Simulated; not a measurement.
**KLiB2 (built on the sites of a database entry of LiB): phonons and vibrational spectra**

Task: relax KLiB2 (built on the sites of a database entry of LiB), then find its harmonic phonons.

Main program and level: unnamed code; DFT PBE+D3(BJ), scalar-relativistic, plane waves, PAW.

The structure was built from a prototype and need not be the compound's stable phase.

## Step 1: Set-up

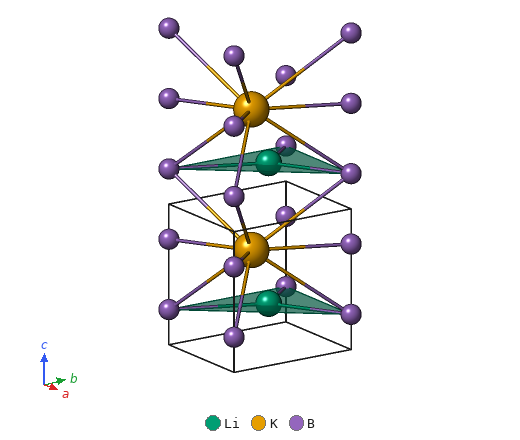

The cell as given, slightly off an axis (lithium teal, potassium orange, boron purple). 1×1×2 cells are drawn. Bonds to atoms that aren't drawn are left out. Some periodic images of atoms are drawn too.

## Step 2: Rough relaxation

The start is far from rest, so a relaxation with loose tolerances brings it close first.

input.yaml

```yaml
crystal:
  lattice:
    - [4.92693, 0.0, 0.0]
    - [-2.46347, 4.26685, 0.0]
    - [0.0, 0.0, 3.80346]
  atoms:
    - { symbol: Li, position: [0.33333333, 0.66666667, 0.25] }
    - { symbol: K, position: [0.66666667, 0.33333333, 0.75] }
    - { symbol: B, position: [0.0, 0.0, 0.25] }
    - { symbol: B, position: [0.0, 0.0, 0.75] }
kpoints:
  mp_grid: { grid: [6, 6, 6] }
hamiltonian:
  xc: pbe
  dispersion: d3bj
scf:
  occupations: { method: gaussian, width: 0.1 }
output:
  forces: true
  stress: true
  eigenvalues: true
relax:
  adjacent_minimum: "off"
  f_tol: 0.05
  max_steps: 80
  cell: { stress_tol: 0.5 }
```

On the command line:

```
$ dft run input.yaml --threads 8 --pin off --max-ram 14336MiB --backend cpu --events-out ev --progress --plain --runs-dir out
```

Numbers of over 12 decimals in the logs are rounded to 6 here.

The log of the run:

```text
The last accepted step is kept in <dir> (removed where the run ends without a failure and the disk answers)
Engine: dft, aarch64-unknown-linux-gnu
Pseudopotentials: kind: paw
Pseudopotential: Li, paw, valence charge 3, recommended cutoff 420 eV (normal), Li.paw
Pseudopotential: K, paw, valence charge 9, recommended cutoff 420 eV (normal), K.paw
[...]
cell:  # Å, volume = 63.2101 Å³
    - [4.797446, 2.8108836713972523e-6, -1.7548712293563625e-17]
    - [-2.398725, 4.154708, 8.774365051264513e-18]
    - [-1.3547137511336891e-17, 0, 3.171289]
  atoms:
    - { symbol: Li, position: [0.333333, 0.666667, 0.25] }
    - { symbol: K, position: [0.666667, 0.333333, 0.75] }
    - { symbol: B, position: [0, 0, 0.25] }
    - { symbol: B, position: [0, 0, 0.75] }
[key lines of the parts left out:]
SCF converged after 4 iterations
Free energy (F): -2054.200296 eV
Fermi energy:    5.576197 eV
P = ⅓ Tr σ = -0.1703 GPa (-1.703 kbar)
```

Elapsed: 3.7 s, on 8 threads of Arm Neoverse V2, shared host; peak memory 0.45 GiB.

Step by step:

```tsv
step	energy less that of the first step (eV)	largest force component (eV/Å)	pressure (GPa)	volume (Å³)
1	0.0000	0.0000	-12.04	79.96
2	-0.7888	0.0000	-10.59	75.90
3	-1.4178	0.0000	-7.93	71.67
4	-1.7813	0.0000	-3.51	67.12
5	-1.8267	0.0000	1.51	61.53
6	-1.8331	0.0000	-0.13	63.21
7*	-1.8306	0.0000	-0.17	63.21
```

Relaxation steps marked * repeat the geometry before them on a plane-wave basis chosen anew for their cell, so energy and pressure can jump there.

Forces are held to the 12 operations that the run works with; a distortion that breaks them can't arise in this run.

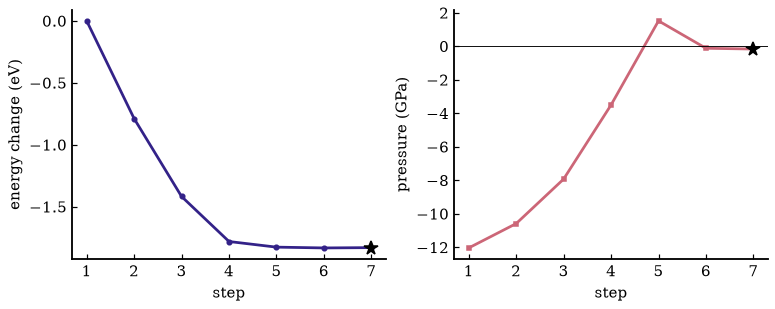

Energy and pressure along the relaxation. Stars mark steps on a basis chosen anew.

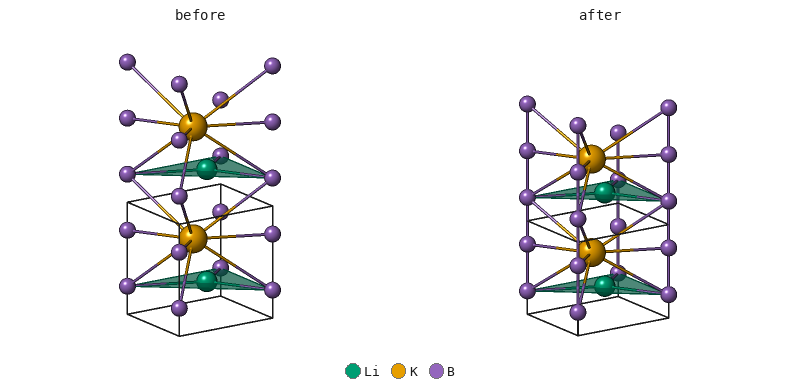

Before and after, at one scale. Bonds to atoms that aren't drawn are left out.

```tsv
cell as run	before	after	change
a (Å)	4.927	4.797	-2.6 %
b (Å)	4.927	4.797	-2.6 %
c (Å)	3.803	3.171	-16.6 %
volume (Å³/atom)	19.99	15.80	-20.9 %
```

Final coordinates:

```xyz
4
Lattice="4.7974 0.0000 0.0000 -2.3987 4.1547 0.0000 0.0000 0.0000 3.1713" Properties=species:S:1:pos:R:3 pbc="T T T"
Li    0.0000    2.7698    0.7928
K     2.3987    1.3849    2.3785
B     0.0000    0.0000    0.7928
B     0.0000    0.0000    2.3785
```

This step gave:

* pressure: -0.1703 GPa
* volume per atom: 15.80 Å³
* gap on the k-mesh: 0 eV

In this step the volume went from 19.99 to 15.80 Å³/atom.

## Step 3: Bringing the structure to rest

Harmonic phonons are second derivatives at a point where the forces vanish, and they are wanted at zero stress, so atoms and cell are relaxed first.

input.yaml, the sections that differ from step 2:

```yaml
crystal:
  lattice:
    - [4.7974456534, 2.8109e-06, 0.0]
    - [-2.398725261, 4.1547084036, 0.0]
    - [0.0, 0.0, 3.1712893992]
  atoms:
    - { symbol: Li, position: [0.3333333333, 0.6666666667, 0.25] }
    - { symbol: K, position: [0.6666666667, 0.3333333333, 0.75] }
    - { symbol: B, position: [0.0, 0.0, 0.25] }
    - { symbol: B, position: [0.0, 0.0, 0.75] }
kpoints:
  mp_grid: { grid: [9, 9, 12] }
relax:
  adjacent_minimum: "off"
  f_tol: 0.005
  max_steps: 80
  cell: { stress_tol: 0.05 }
# hamiltonian, scf, output: as in step 2
```

The log of the run:

```text
[...]
Crystal: 4 atoms, lattice volume = 63.210 Å³
Basis set: ecut = 420 eV, 1223 PW (Γ), exchange–correlation on 72×72×48 points (8 copies of the dense FFT grid, shifted against one another)
Bands: 13, of which v1, the nominal top of the filled ones, is band 9 counted from 1 (8 counted from 0)
Symmetry: 12 space group operations
[...]
k-points: 84 of 972 (time reversal used)
[...]
--- Relaxed structure (3 steps of the walk, 3 accepted, 1 SCFs on fresh bases) ---
[...]
cell:  # Å, volume = 63.0943 Å³
    - [4.797988, 2.8112114950039228e-6, 1.726078360736753e-19]
    - [-2.398996, 4.155178, 0]
    - [1.1410017753425606e-19, 0, 3.164765]
  atoms:
    - { symbol: Li, position: [0.333333, 0.666667, 0.25] }
    - { symbol: K, position: [0.666667, 0.333333, 0.75] }
    - { symbol: B, position: [0, 0, 0.25] }
    - { symbol: B, position: [0, 0, 0.75] }
[key lines of the parts left out:]
SCF converged after 5 iterations
Free energy (F): -2054.246105 eV
Fermi energy:    5.635413 eV
P = ⅓ Tr σ = 0.0040 GPa (0.040 kbar)
```

Wall time 4 s (8 threads); peak memory 0.49 GiB; 28 s of CPU time.

Step by step:

```tsv
step	energy less that of the first step (eV)	largest force component (eV/Å)	pressure (GPa)	volume (Å³)
1	0.0000	0.0000	-0.22	63.21
2	-0.0003	0.0000	-0.09	63.20
3	-0.0004	0.0000	0.01	63.09
4*	-0.0003	0.0000	0.00	63.09
```

Relaxation steps marked * repeat the geometry before them on a plane-wave basis chosen anew for their cell, so energy and pressure can jump there.

The run keeps the 12 symmetry operations that it works with, so distortions that break them were not tested.

```tsv
conventional cell, symmetrised	before	after	change
a (Å)	4.797	4.798	+0.0 %
b (Å)	4.797	4.798	+0.0 %
c (Å)	3.171	3.165	-0.2 %
volume (Å³/atom)	15.80	15.77	-0.2 %
```

The relaxed structure:

```xyz
4
Lattice="4.7980 0.0000 0.0000 -2.3990 4.1552 0.0000 0.0000 0.0000 3.1648" Properties=species:S:1:pos:R:3 pbc="T T T"
Li    0.0000    2.7701    0.7912
K     2.3990    1.3851    2.3736
B     0.0000    0.0000    0.7912
B     0.0000    0.0000    2.3736
```

This step gave:

```
pressure        : 0.004022 GPa
volume per atom : 15.77 Å³
```

In this step the volume went from 15.80 to 15.77 Å³/atom.

## Step 4: Tight relaxation

Phonons need a cell at rest on their own settings, so the relaxation is repeated with tight tolerances on forces and stress, using the mesh and the filling of the phonon run that follows.

input.yaml

```yaml
crystal:
  lattice:
    - [4.7979879418, 2.8112e-06, 0.0]
    - [-2.3989964055, 4.155178039, 0.0]
    - [0.0, 0.0, 3.1647645883]
  atoms:
    - { symbol: Li, position: [0.3333333333, 0.6666666667, 0.25] }
    - { symbol: K, position: [0.6666666667, 0.3333333333, 0.75] }
    - { symbol: B, position: [0.0, 0.0, 0.25] }
    - { symbol: B, position: [0.0, 0.0, 0.75] }
kpoints:
  mp_grid: { grid: [10, 10, 12] }
hamiltonian:
  xc: pbe
  dispersion: d3bj
scf:
  occupations: { method: methfessel_paxton, width: 0.15 }
output:
  forces: true
  stress: true
  eigenvalues: true
relax:
  adjacent_minimum: "off"
  f_tol: 0.001
  max_steps: 60
  cell: { stress_tol: 0.01 }
```

The log of the run:

```text
[...]
Crystal: 4 atoms, lattice volume = 63.094 Å³
Basis set: ecut = 420 eV, 1223 PW (Γ), exchange–correlation on 72×72×48 points (8 copies of the dense FFT grid, shifted against one another)
Bands: 13, of which v1, the nominal top of the filled ones, is band 9 counted from 1 (8 counted from 0)
Symmetry: 12 space group operations
[...]
k-points: 98 of 1200 (time reversal used)
[...]
--- Relaxed structure (1 steps of the walk, 1 accepted, 1 SCFs on fresh bases) ---
[...]
cell:  # Å, volume = 63.0943 Å³
    - [4.797988, 2.811216965702615e-6, 0.0]
    - [-2.398996, 4.155178, 0.0]
    - [0.0, 0.0, 3.1647645883]
  atoms:
    - { symbol: Li, position: [0.333333, 0.666667, 0.25] }
    - { symbol: K, position: [0.666667, 0.333333, 0.75] }
    - { symbol: B, position: [0.0, 0.0, 0.25] }
    - { symbol: B, position: [0.0, 0.0, 0.75] }
[key lines of the parts left out:]
SCF converged after 5 iterations
Free energy (F): -2054.244565 eV
Fermi energy:    5.629178 eV
P = ⅓ Tr σ = 0.0025 GPa (0.025 kbar)
```

Run time: 2.5 s. Hardware: 8 threads; peak memory 0.5 GiB; 18 s of CPU time.

Little changed from the start: no atom moved by 0.005 Å and no cell edge by 0.1 %.

Numbers from this step:

```yaml
pressure: 0.002455 GPa
```

The forces vanish by symmetry and the pressure is 0.002 GPa, within the tolerances set. The cell now holds 15.77 Å³/atom.

## Step 5: Linear response at the zone centre

The zone centre comes first: it holds the modes that light can see, as far as symmetry allows. No field response is asked, since the mesh shows no gap.

Changes to input.yaml since step 4:

```diff
@@ -18,9 +18,4 @@
 output:
-  forces: true
-  stress: true
   eigenvalues: true
-relax:
-  adjacent_minimum: "off"
-  f_tol: 0.001
-  max_steps: 60
-  cell: { stress_tol: 0.01 }
+phonons:
+  method: dfpt
```

The log of the run:

```text
[...]
Crystal: 4 atoms, lattice volume = 63.094 Å³
Basis set: ecut = 420 eV, 1223 PW (Γ), exchange–correlation on 72×72×48 points (8 copies of the dense FFT grid, shifted against one another)
Bands: 13, of which v1, the nominal top of the filled ones, is band 9 counted from 1 (8 counted from 0)
Symmetry: 12 space group operations
k-points: 337 of 1200 (irreducible under 2 space group operations, time reversal used)
[...]
SCF iter   1: F=—  HF=-2054.244670 eV  |F-HF|=—  |Δ(HF+E_count)|=         —  Δρ=2.02e-3  dr2=2.52e-3  ethr=1.77e-3  ⟨swp⟩=5.4  Hψ=26543  notcnv=0
[...]
SCF iter   9: F=-2054.244565 eV  HF=-2054.244565 eV  |F-HF|=4.55e-13  |Δ(HF+E_count)|=  9.09e-12  S|Δr|=    0.00e0  Δρ=7.97e-8  dr2=3.23e-12  ethr=1.00e-12  ⟨swp⟩=6.8  Hψ=24661  notcnv=0
SCF 1 converged in 9 iterations: F = -2054.244565 eV  dr2 = 3.23e-12
[...]
DFPT response loops at Γ: preconditioner auto → Kerker (q_TF=auto, 2.214 Å⁻¹) (partly filled bands, converged f_vac=0.000); β = 1.00, the filter's whole step (`scf.mixing.beta` (0.50) is not read by the response loops under this deck's `scf.mixing.preconditioner`; to damp them name `kerker` or `kerker_dos`, under which they read `scf.mixing.beta`, and type it under 1.00, their step now; both keys bind the ground state too); Broyden in place of MSR1
SCF converged after 9 iterations
[...]
Free energy (F): -2054.244565 eV
[...]
Internal energy: -2054.243835 eV  (E = F + TS)
E sigma→0 (E₀):  -2054.244383 eV
Entropy (-TS):   -0.000731 eV (-0.183 meV/atom)
Fermi energy:    5.629178 eV
[...]
--- Band table (eV; the first three rows and the last of 337) ---
  k-point 0: bands = [... 5 lower, -3.9824, 2.3891, 2.8678, 2.8678, 6.3621, 8.9077, 9.3978, 9.3978]
  k-point 1: bands = [... 5 lower, -3.9047, 2.1872, 2.9642, 2.9642, 6.4442, 9.0698, 9.3785, 9.3785]
  k-point 2: bands = [... 5 lower, -3.6775, 1.6497, 3.2527, 3.2527, 6.6522, 9.2941, 9.2941, 9.4841]
  k-point 336: bands = [... 5 lower, -3.4337, 2.1615, 2.1866, 2.8789, 7.5985, 8.6756, 9.9088, 11.3897]
--- Phonons (Γ-DFPT): 8 representative perturbations + reference, on 337 of 1200 k-points (Σ response iterations 25) ---
  k mesh reduced under 2 symmetry operations, with k and −k counted as one. Each operation leaves every solved perturbation unchanged. A smaller set is not used because it would not reduce the number of displacements times k-points to solve
  ASR residual: 1.855e-3 → 0.000e0 eV/Å²; symmetrization residual: 6.147e-5 eV/Å²
  pairwise dispersion correction: d3bj (s6 = 1.0, s8 = 0.7875, a1 = 0.4289, a2_bohr = 4.4407), with the weights of each atom's references fixed at the reference crystal's, and the forces and stress that the weights' published response gives there kept as a pressure on the atom's counted neighbours (hamiltonian.dispersion)
  ASR residual per site (eV/Å²): 1.49e-5 1.85e-3 2.79e-5 6.20e-6
  Γ frequencies (cm⁻¹): -70.63 0.00 0.00 0.00 143.47 208.50 208.50 284.72 284.72 470.66 470.66 1274.88
  non-analytic LO–TO correction: not included (Born effective charges unavailable; polar crystals: no LO–TO splitting at Γ)
```

It took 27 s on 8 threads; peak memory 1.2 GiB.

Numbers from this step:

| Property | Result |
| --- | --- |
| sum-rule residual before enforcement | 0.001855 eV/Å² |
| point group | -6m2 |
| highest optical mode at the zone centre (no LO-TO term) | 1275 cm⁻¹ |
| lowest optical zone-centre mode | -70.63 cm⁻¹ |

Patterns of degenerate modes are one choice out of their space. The modes at Γ (shares of kinetic energy by element, %) (negative means imaginary):

```tsv
mode	frequency (cm⁻¹)	symmetry	Li %	K %	B %
1	-70.6	A2''	7	25	68
2	0.0	acoustic	10	58	32
3	0.0	acoustic	10	58	32
4	0.0	acoustic	10	58	32
5	143.5	A2''	82	17	0
6	208.5	E'	81	0	19
7	208.5	E'	81	0	19
8	284.7	E'	8	40	52
9	284.7	E'	8	40	52
10	470.7	E'	1	2	97
11	470.7	E'	1	2	97
12	1274.9	A2''	0	0	100
```

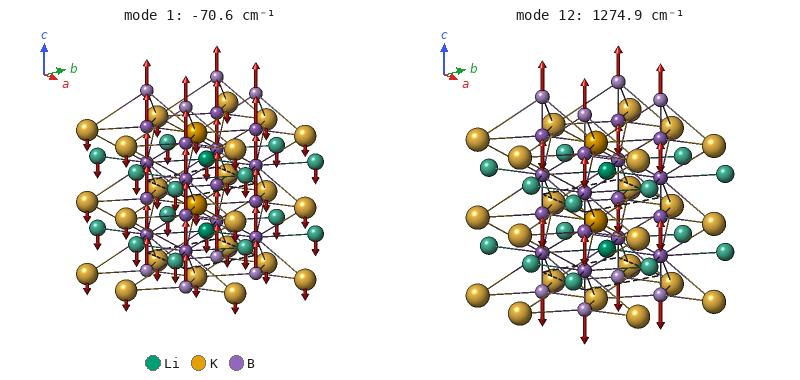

Displacement patterns of modes 1 and 12 at Γ; arrows are exaggerated. 1×1×2 cells are drawn. Some periodic images of atoms are drawn too.

Before it was imposed, the acoustic sum rule was missed by 0.0019 eV/Å². Small misses are needed for a sound result but don't prove that mesh and cutoff are converged. The lowest optical mode is imaginary, 70.6i cm⁻¹, so the energy falls along it.

(Part 1 of 2 ends here.)

[Logs are printed without paths, hosts, clocks, repeated set-up lines and the standing remarks that a program may print on its own settings, such as how far it seeks lower states.]

[Hosts, paths, dates, database ids (printed as entryN), source tags and the programs' standing remarks are cut or masked in the printed files.]
